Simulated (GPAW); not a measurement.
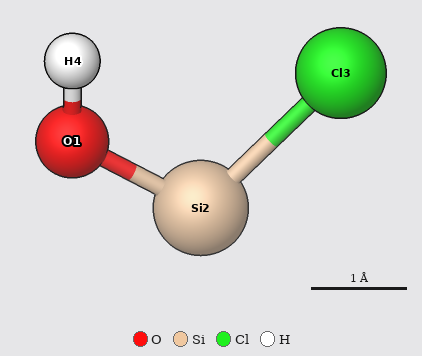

*The input geometry (ball-and-stick view, seen at a tilt; atoms are numbered from 1 in the order of the input).*

Bond lengths as drawn: Cl–Si 2.13 Å, H–O 0.97 Å and O–Si 1.59 Å.

Geometry relaxation of SiHClO

SiHClO, computed with BP86/dzp, UKS, dispersion D3(BJ), scalar-relativistic datasets (GPAW 26.7.0).

The atoms were displaced at random from an optimised geometry.

## The input (ClHOSi_relax.py)
```python
from ase import Atoms
from ase.calculators.mixing import SumCalculator
from ase.io import write
from ase.optimize import FIRE2
from dftd3.ase import DFTD3
from gpaw import GPAW, setup_paths
from gpaw.atom.configurations import parameters
from gpaw.atom.generator import Generator

# Set up the molecule
system = Atoms(['O', 'Si', 'Cl', 'H'],
    positions=[[ -0.890882,   0.430430,  -0.306723],
               [ -0.443459,  -0.769576,   0.628730],
               [  1.681802,  -0.739915,   0.437732],
               [ -0.235619,   1.002722,  -0.745240]])
system.set_cell([12.0, 12.0, 12.0])
system.center()

# PAW datasets for this functional
for symbol in ['Cl', 'H', 'O', 'Si']:
    Generator(symbol, xcname='GGA_X_B88+GGA_C_P86', scalarrel=True, nofiles=True, txt=None).run(**parameters[symbol])
setup_paths.insert(0, '.')

# GPAW settings
gpaw_calc = GPAW(mode='lcao',
                 basis='dzp',
                 h=0.28,
                 xc='GGA_X_B88+GGA_C_P86',
                 spinpol=True,
                 maxiter=60,
                 poissonsolver={'name': 'MomentCorrectionPoissonSolver', 'poissonsolver': 'fast', 'moment_corrections': 4},
                 symmetry='off',
                 txt='ClHOSi.txt')
system.calc = SumCalculator([DFTD3(method='BP86', damping='d3bj'), gpaw_calc])

opt = FIRE2(system, trajectory='ClHOSi.traj')
converged = opt.run(fmax=0.05, steps=100)
print('Converged:', converged)
print(f'Final energy = {system.get_potential_energy():.5f} eV')
print(f'r(H3-O0) = {system.get_distance(3, 0):.4f} Ang')
print(f'r(Cl2-Si1)              {system.get_distance(2, 1):.4f} Ang')
write('relaxed.xyz', system)
```

Machine: 1 thread of Intel Xeon @ 2.50GHz (Skylake/Cascade Lake), 12 GiB of memory available, shared host.

Launch command:
```bash
OMP_NUM_THREADS=1 python ClHOSi_relax.py
```

## What the program printed
```
Step     Time          Energy          fmax
FIRE2:    0 00:00:00      -16.002609        5.428079
FIRE2:    1 00:00:07      -16.297802        2.422868
FIRE2:    2 00:00:15      -16.250281        4.326602
FIRE2:    3 00:00:27      -16.340631        2.190954
FIRE2:    4 00:00:33      -16.371841        1.090348
FIRE2:    5 00:00:40      -16.385454        0.771708
FIRE2:    6 00:00:45      -16.387141        1.155916
FIRE2:    7 00:00:54      -16.388903        0.903294
FIRE2:    8 00:00:57      -16.391005        0.782391
FIRE2:    9 00:01:01      -16.393688        0.688187
FIRE2:   10 00:01:06      -16.396516        0.613992
FIRE2:   11 00:01:10      -16.399080        0.525198
FIRE2:   12 00:01:15      -16.401142        0.422055
FIRE2:   13 00:01:20      -16.402659        0.308137
FIRE2:   14 00:01:25      -16.403761        0.250813
FIRE2:   15 00:01:29      -16.404594        0.232245
FIRE2:   16 00:01:33      -16.405232        0.198441
FIRE2:   17 00:01:37      -16.405737        0.204741
FIRE2:   18 00:01:40      -16.406200        0.212010
FIRE2:   19 00:01:44      -16.406730        0.216719
FIRE2:   20 00:01:47      -16.407351        0.218343
FIRE2:   21 00:01:50      -16.408019        0.211769
FIRE2:   22 00:01:54      -16.408666        0.202246
FIRE2:   23 00:01:58      -16.409236        0.188393
FIRE2:   24 00:02:01      -16.409758        0.173162
FIRE2:   25 00:02:03      -16.410229        0.160146
FIRE2:   26 00:02:05      -16.410681        0.145031
FIRE2:   27 00:02:07      -16.411104        0.133376
FIRE2:   28 00:02:11      -16.411526        0.125460
FIRE2:   29 00:02:14      -16.411984        0.130742
FIRE2:   30 00:02:17      -16.412561        0.143083
FIRE2:   31 00:02:20      -16.413288        0.156573
FIRE2:   32 00:02:24      -16.414179        0.170209
FIRE2:   33 00:02:28      -16.415332        0.186190
FIRE2:   34 00:02:32      -16.416612        0.150625
FIRE2:   35 00:02:36      -16.417596        0.080483
FIRE2:   36 00:02:40      -16.418311        0.061631
FIRE2:   37 00:02:44      -16.419165        0.077112
FIRE2:   38 00:02:48      -16.420109        0.051632
FIRE2:   39 00:02:52      -16.420488        0.044847
Converged: True
Final energy = -16.42049 eV
r(H3-O0) = 1.0280 Ang
r(Cl2-Si1)              2.1482 Ang
```

## Trajectory as extended XYZ (Å, eV, eV/Å), 40 frames, from step=0 to step=39
```
4
Properties=species:S:1:pos:R:3:forces:R:3 step=0 energy=-16.00261
O     4.7137    6.3139    5.7515   -4.3755  -0.1123  -3.2104
Si    5.1611    5.1139    6.6870    0.5136  -2.6114   1.9992
Cl    7.2863    5.1435    6.4960    0.2110  -0.1052  -0.1881
H     5.3689    6.8861    5.3130    1.3389   0.3815  -0.7295
4
Properties=species:S:1:pos:R:3:forces:R:3 step=1 energy=-16.29780
O     4.6699    6.3127    5.7194   -2.1088  -1.1495  -0.3195
Si    5.1662    5.0877    6.7070   -0.0725  -0.8976   0.6579
Cl    7.2885    5.1425    6.4941    0.1226  -0.0911  -0.2036
H     5.3823    6.8900    5.3057   -0.3060  -0.6247  -0.5145
4
Properties=species:S:1:pos:R:3:forces:R:3 step=2 energy=-16.25028
O     4.6047    6.2942    5.6904    3.8729  -0.4314   1.8800
Si    5.1690    5.0544    6.7321   -0.4631   0.2576  -0.2914
Cl    7.2919    5.1403    6.4896   -0.0265  -0.0907  -0.2209
H     5.3876    6.8832    5.2923   -1.9019  -1.2013  -0.3265
4
Properties=species:S:1:pos:R:3:forces:R:3 step=3 energy=-16.34063
O     4.6271    6.2974    5.7012    1.7944  -0.4986   1.1541
Si    5.1673    5.0627    6.7256   -0.3186  -0.0599  -0.0267
Cl    7.2911    5.1406    6.4902    0.0035  -0.1027  -0.2125
H     5.3825    6.8822    5.2947   -1.1669  -0.8404  -0.4562
4
Properties=species:S:1:pos:R:3:forces:R:3 step=4 energy=-16.37184
O     4.6376    6.2946    5.7077    0.7206  -0.3922   0.7181
Si    5.1656    5.0626    6.7253   -0.2085  -0.1945   0.0870
Cl    7.2911    5.1401    6.4890   -0.0032  -0.1245  -0.2027
H     5.3757    6.8774    5.2925   -0.5475  -0.4143  -0.6056
4
Properties=species:S:1:pos:R:3:forces:R:3 step=5 energy=-16.38545
O     4.6492    6.2906    5.7162   -0.4544  -0.1505   0.0672
Si    5.1632    5.0614    6.7256   -0.0673  -0.3599   0.2270
Cl    7.2911    5.1391    6.4872   -0.0141  -0.1510  -0.1893
H     5.3679    6.8716    5.2878    0.0508   0.0192  -0.7698
4
Properties=species:S:1:pos:R:3:forces:R:3 step=6 energy=-16.38714
O     4.6550    6.2866    5.7230   -1.0115   0.2322  -0.5091
Si    5.1610    5.0583    6.7272    0.0397  -0.4368   0.2951
Cl    7.2910    5.1373    6.4846   -0.0343  -0.1598  -0.1713
H     5.3623    6.8675    5.2793    0.2794   0.1905  -0.7327
4
Properties=species:S:1:pos:R:3:forces:R:3 step=7 energy=-16.38890
O     4.6530    6.2877    5.7210   -0.8215   0.1256  -0.3541
Si    5.1615    5.0588    6.7270    0.0079  -0.4037   0.2676
Cl    7.2910    5.1377    6.4851   -0.0292  -0.1584  -0.1759
H     5.3639    6.8686    5.2809    0.2088   0.1352  -0.7470
4
Properties=species:S:1:pos:R:3:forces:R:3 step=8 energy=-16.39100
O     4.6519    6.2878    5.7206   -0.7064   0.1067  -0.3191
Si    5.1615    5.0583    6.7273   -0.0006  -0.3775   0.2468
Cl    7.2910    5.1375    6.4849   -0.0313  -0.1559  -0.1755
H     5.3641    6.8688    5.2800    0.1715   0.1054  -0.7189
4
Properties=species:S:1:pos:R:3:forces:R:3 step=9 energy=-16.39369
O     4.6504    6.2881    5.7199   -0.5425   0.0800  -0.2676
Si    5.1615    5.0575    6.7278   -0.0123  -0.3403   0.2173
Cl    7.2909    5.1372    6.4845   -0.0348  -0.1518  -0.1748
H     5.3645    6.8690    5.2786    0.1197   0.0641  -0.6747
4
Properties=species:S:1:pos:R:3:forces:R:3 step=10 energy=-16.39652
O     4.6486    6.2883    5.7191   -0.3444   0.0509  -0.2027
Si    5.1615    5.0566    6.7285   -0.0268  -0.2922   0.1791
Cl    7.2908    5.1368    6.4841   -0.0400  -0.1478  -0.1717
H     5.3649    6.8693    5.2767    0.0582   0.0155  -0.6110
4
Properties=species:S:1:pos:R:3:forces:R:3 step=11 energy=-16.39908
O     4.6468    6.2886    5.7182   -0.1376   0.0185  -0.1251
Si    5.1615    5.0554    6.7292   -0.0418  -0.2389   0.1368
Cl    7.2907    5.1362    6.4835   -0.0453  -0.1394  -0.1698
H     5.3653    6.8695    5.2743   -0.0064  -0.0353  -0.5240
4
Properties=species:S:1:pos:R:3:forces:R:3 step=12 energy=-16.40114
O     4.6451    6.2889    5.7173    0.0490  -0.0125  -0.0443
Si    5.1614    5.0540    6.7301   -0.0549  -0.1828   0.0924
Cl    7.2905    5.1356    6.4827   -0.0521  -0.1287  -0.1668
H     5.3656    6.8696    5.2716   -0.0634  -0.0792  -0.4097
4
Properties=species:S:1:pos:R:3:forces:R:3 step=13 energy=-16.40266
O     4.6440    6.2890    5.7164    0.1806  -0.0401   0.0278
Si    5.1611    5.0526    6.7309   -0.0637  -0.1296   0.0505
Cl    7.2903    5.1347    6.4817   -0.0599  -0.1143  -0.1636
H     5.3657    6.8694    5.2685   -0.1016  -0.1062  -0.2708
4
Properties=species:S:1:pos:R:3:forces:R:3 step=14 energy=-16.40376
O     4.6437    6.2890    5.7159    0.2307  -0.0597   0.0781
Si    5.1608    5.0511    6.7317   -0.0661  -0.0858   0.0162
Cl    7.2899    5.1338    6.4805   -0.0686  -0.0967  -0.1620
H     5.3654    6.8691    5.2654   -0.1120  -0.1096  -0.1215
4
Properties=species:S:1:pos:R:3:forces:R:3 step=15 energy=-16.40459
O     4.6441    6.2888    5.7158    0.1994  -0.0670   0.0985
Si    5.1603    5.0497    6.7323   -0.0618  -0.0559  -0.0074
Cl    7.2894    5.1328    6.4790   -0.0774  -0.0777  -0.1635
H     5.3649    6.8684    5.2627   -0.0954  -0.0911   0.0130
4
Properties=species:S:1:pos:R:3:forces:R:3 step=16 energy=-16.40523
O     4.6451    6.2885    5.7160    0.1083  -0.0594   0.0913
Si    5.1598    5.0485    6.7328   -0.0540  -0.0388  -0.0203
Cl    7.2888    5.1318    6.4775   -0.0870  -0.0608  -0.1677
H     5.3642    6.8677    5.2607   -0.0599  -0.0575   0.1123
4
Properties=species:S:1:pos:R:3:forces:R:3 step=17 energy=-16.40574
O     4.6462    6.2880    5.7164   -0.0032  -0.0370   0.0589
Si    5.1592    5.0475    6.7330   -0.0437  -0.0339  -0.0239
Cl    7.2880    5.1308    6.4757   -0.0931  -0.0504  -0.1752
H     5.3635    6.8669    5.2596   -0.0172  -0.0188   0.1629
4
Properties=species:S:1:pos:R:3:forces:R:3 step=18 energy=-16.40620
O     4.6471    6.2875    5.7170   -0.0932  -0.0088   0.0203
Si    5.1586    5.0466    6.7332   -0.0353  -0.0346  -0.0235
Cl    7.2871    5.1299    6.4738   -0.0939  -0.0492  -0.1836
H     5.3629    6.8662    5.2594    0.0192   0.0140   0.1695
4
Properties=species:S:1:pos:R:3:forces:R:3 step=19 energy=-16.40673
O     4.6474    6.2871    5.7175   -0.1382   0.0161  -0.0120
Si    5.1580    5.0458    6.7332   -0.0309  -0.0356  -0.0232
Cl    7.2862    5.1291    6.4718   -0.0874  -0.0569  -0.1900
H     5.3625    6.8658    5.2597    0.0422   0.0353   0.1475
4
Properties=species:S:1:pos:R:3:forces:R:3 step=20 energy=-16.40735
O     4.6473    6.2869    5.7178   -0.1297   0.0384  -0.0281
Si    5.1575    5.0451    6.7331   -0.0281  -0.0357  -0.0240
Cl    7.2852    5.1283    6.4697   -0.0807  -0.0716  -0.1898
H     5.3623    6.8655    5.2603    0.0522   0.0461   0.1122
4
Properties=species:S:1:pos:R:3:forces:R:3 step=21 energy=-16.40802
O     4.6468    6.2868    5.7179   -0.1008   0.0354  -0.0375
Si    5.1571    5.0445    6.7330   -0.0330  -0.0304  -0.0290
Cl    7.2843    5.1275    6.4677   -0.0584  -0.0844  -0.1852
H     5.3623    6.8655    5.2611    0.0493   0.0442   0.0707
4
Properties=species:S:1:pos:R:3:forces:R:3 step=22 energy=-16.40867
O     4.6461    6.2869    5.7180   -0.0433   0.0304  -0.0329
Si    5.1566    5.0440    6.7329   -0.0367  -0.0235  -0.0356
Cl    7.2834    5.1267    6.4655   -0.0404  -0.0988  -0.1718
H     5.3625    6.8656    5.2620    0.0386   0.0359   0.0309
4
Properties=species:S:1:pos:R:3:forces:R:3 step=23 energy=-16.40924
O     4.6455    6.2870    5.7178    0.0149   0.0185  -0.0199
Si    5.1561    5.0435    6.7326   -0.0400  -0.0153  -0.0433
Cl    7.2825    5.1257    6.4633   -0.0228  -0.1101  -0.1512
H     5.3627    6.8658    5.2627    0.0235   0.0231  -0.0030
4
Properties=species:S:1:pos:R:3:forces:R:3 step=24 energy=-16.40976
O     4.6450    6.2872    5.7177    0.0536   0.0037  -0.0003
Si    5.1556    5.0430    6.7322   -0.0407  -0.0102  -0.0490
Cl    7.2818    5.1245    6.4610   -0.0085  -0.1175  -0.1269
H     5.3630    6.8661    5.2632    0.0098   0.0100  -0.0267
4
Properties=species:S:1:pos:R:3:forces:R:3 step=25 energy=-16.41023
O     4.6450    6.2874    5.7175    0.0631  -0.0091   0.0212
Si    5.1551    5.0427    6.7317   -0.0401  -0.0094  -0.0515
Cl    7.2813    5.1231    6.4587    0.0036  -0.1222  -0.1035
H     5.3633    6.8663    5.2635    0.0002  -0.0003  -0.0383
4
Properties=species:S:1:pos:R:3:forces:R:3 step=26 energy=-16.41068
O     4.6452    6.2875    5.7175    0.0432  -0.0081   0.0071
Si    5.1545    5.0423    6.7311   -0.0331  -0.0089  -0.0523
Cl    7.2809    5.1214    6.4565    0.0075  -0.1204  -0.0805
H     5.3635    6.8665    5.2636   -0.0059  -0.0074  -0.0421
4
Properties=species:S:1:pos:R:3:forces:R:3 step=27 energy=-16.41110
O     4.6455    6.2875    5.7176    0.0093  -0.0024  -0.0008
Si    5.1538    5.0421    6.7304   -0.0246  -0.0148  -0.0489
Cl    7.2806    5.1197    6.4545    0.0056  -0.1190  -0.0599
H     5.3636    6.8666    5.2634   -0.0088  -0.0116  -0.0342
4
Properties=species:S:1:pos:R:3:forces:R:3 step=28 energy=-16.41153
O     4.6459    6.2875    5.7176   -0.0233   0.0117  -0.0148
Si    5.1532    5.0417    6.7295   -0.0073  -0.0277  -0.0403
Cl    7.2804    5.1174    6.4525   -0.0086  -0.1166  -0.0455
H     5.3637    6.8666    5.2631   -0.0079  -0.0117  -0.0181
4
Properties=species:S:1:pos:R:3:forces:R:3 step=29 energy=-16.41198
O     4.6460    6.2876    5.7175   -0.0350   0.0093  -0.0128
Si    5.1526    5.0413    6.7285   -0.0006  -0.0328  -0.0369
Cl    7.2802    5.1148    6.4505   -0.0133  -0.1214  -0.0467
H     5.3637    6.8665    5.2626   -0.0061  -0.0082   0.0016
4
Properties=species:S:1:pos:R:3:forces:R:3 step=30 energy=-16.41256
O     4.6459    6.2877    5.7173   -0.0203  -0.0014   0.0020
Si    5.1521    5.0406    6.7274    0.0022  -0.0338  -0.0344
Cl    7.2799    5.1116    6.4484   -0.0246  -0.1278  -0.0594
H     5.3636    6.8664    5.2623   -0.0051  -0.0038   0.0186
4
Properties=species:S:1:pos:R:3:forces:R:3 step=31 energy=-16.41329
O     4.6456    6.2878    5.7172    0.0030  -0.0051   0.0102
Si    5.1517    5.0398    6.7262    0.0013  -0.0393  -0.0335
Cl    7.2794    5.1079    6.4462   -0.0384  -0.1320  -0.0750
H     5.3635    6.8663    5.2622   -0.0033   0.0025   0.0235
4
Properties=species:S:1:pos:R:3:forces:R:3 step=32 energy=-16.41418
O     4.6453    6.2879    5.7172    0.0210  -0.0076   0.0120
Si    5.1514    5.0388    6.7248   -0.0059  -0.0427  -0.0311
Cl    7.2787    5.1037    6.4437   -0.0412  -0.1302  -0.1016
H     5.3634    6.8662    5.2623   -0.0002   0.0074   0.0165
4
Properties=species:S:1:pos:R:3:forces:R:3 step=33 energy=-16.41533
O     4.6454    6.2878    5.7173    0.0190  -0.0035   0.0060
Si    5.1510    5.0375    6.7234   -0.0132  -0.0461  -0.0281
Cl    7.2777    5.0988    6.4406   -0.0366  -0.1321  -0.1260
H     5.3633    6.8662    5.2625    0.0049   0.0098   0.0020
4
Properties=species:S:1:pos:R:3:forces:R:3 step=34 energy=-16.41661
O     4.6456    6.2878    5.7174    0.0016   0.0021  -0.0034
Si    5.1506    5.0359    6.7219   -0.0207  -0.0480  -0.0264
Cl    7.2765    5.0934    6.4367   -0.0101  -0.1060  -0.1066
H     5.3633    6.8662    5.2627    0.0085   0.0074  -0.0112
4
Properties=species:S:1:pos:R:3:forces:R:3 step=35 energy=-16.41760
O     4.6458    6.2877    5.7175   -0.0104   0.0025  -0.0059
Si    5.1500    5.0339    6.7203   -0.0245  -0.0433  -0.0305
Cl    7.2754    5.0873    6.4320    0.0245  -0.0626  -0.0442
H     5.3634    6.8664    5.2628    0.0050  -0.0023  -0.0119
4
Properties=species:S:1:pos:R:3:forces:R:3 step=36 energy=-16.41831
O     4.6457    6.2878    5.7174    0.0065  -0.0050   0.0066
Si    5.1488    5.0312    6.7182   -0.0153  -0.0303  -0.0420
Cl    7.2750    5.0807    6.4268    0.0145  -0.0523  -0.0293
H     5.3636    6.8665    5.2625   -0.0076  -0.0135   0.0063
4
Properties=species:S:1:pos:R:3:forces:R:3 step=37 energy=-16.41916
O     4.6458    6.2877    5.7176   -0.0068   0.0007  -0.0014
Si    5.1474    5.0280    6.7151    0.0056  -0.0273  -0.0451
Cl    7.2751    5.0733    6.4216   -0.0184  -0.0552  -0.0506
H     5.3635    6.8662    5.2625   -0.0006   0.0005   0.0055
4
Properties=species:S:1:pos:R:3:forces:R:3 step=38 energy=-16.42011
O     4.6457    6.2876    5.7176    0.0015   0.0066  -0.0032
Si    5.1464    5.0243    6.7110    0.0113  -0.0275  -0.0422
Cl    7.2746    5.0654    6.4154   -0.0200  -0.0222  -0.0345
H     5.3634    6.8659    5.2627    0.0036   0.0122  -0.0032
4
Properties=species:S:1:pos:R:3:forces:R:3 step=39 energy=-16.42049
O     4.6457    6.2878    5.7176    0.0091  -0.0103   0.0047
Si    5.1460    5.0199    6.7056   -0.0020  -0.0227  -0.0386
Cl    7.2732    5.0575    6.4086    0.0012   0.0350   0.0032
H     5.3635    6.8663    5.2626   -0.0020   0.0001  -0.0010
```

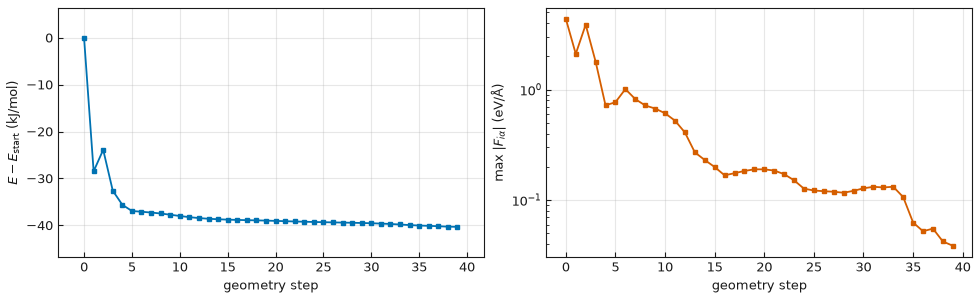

*Progress of the relaxation, step by step (steps are counted from 0).*

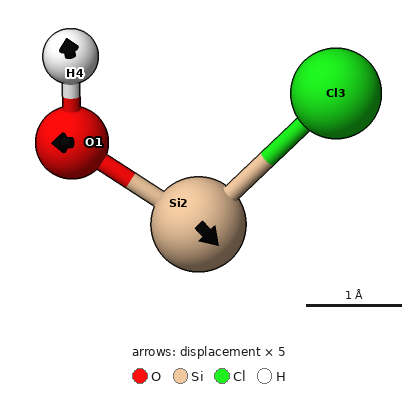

*The starting structure with the displacements as black arrows, magnified 5 times (ball-and-stick view, seen at a tilt). The two geometries are laid on each other by the best rigid fit.*

After 39 geometry steps the energy has fallen by 40.3 kJ/mol. The largest force component goes from 4.4 to 0.039 eV/Å. The atom that moves furthest after the best rigid fit is Si2 (0.063 Å). Largest moves by element: Si 0.063 Å, O 0.049 Å, H 0.045 Å, Cl 0.013 Å. Distances before and after: O1–Si2 1.586 → 1.683 Å, O1–H4 0.974 → 1.028 Å, Si2–Cl3 2.134 → 2.148 Å. Among the angles that change: Si2–O1–H4 121.3° → 118.4°. (Atoms are counted from 1 in the order of the input.)

## Key numbers

```tsv
quantity	value
outcome	converged
energy relative to the program's reference atoms	−16.4205 eV
dispersion energy	−0.005293 hartree
basis functions	44
largest force	0.045 eV/Å
HOMO	−6.40 eV
LUMO	−2.73 eV
dipole moment	0.90 D
wall time	3.1 min
peak memory	0.53 GiB
```

## Notes

Settings noted for this run: spinpol set to true; h set to 0.28 (from 0.16). Further notes kept with the run: datasets made with stock radii, not tested. On so coarse a grid the energy depends on the position of the molecule, which gives spurious forces.
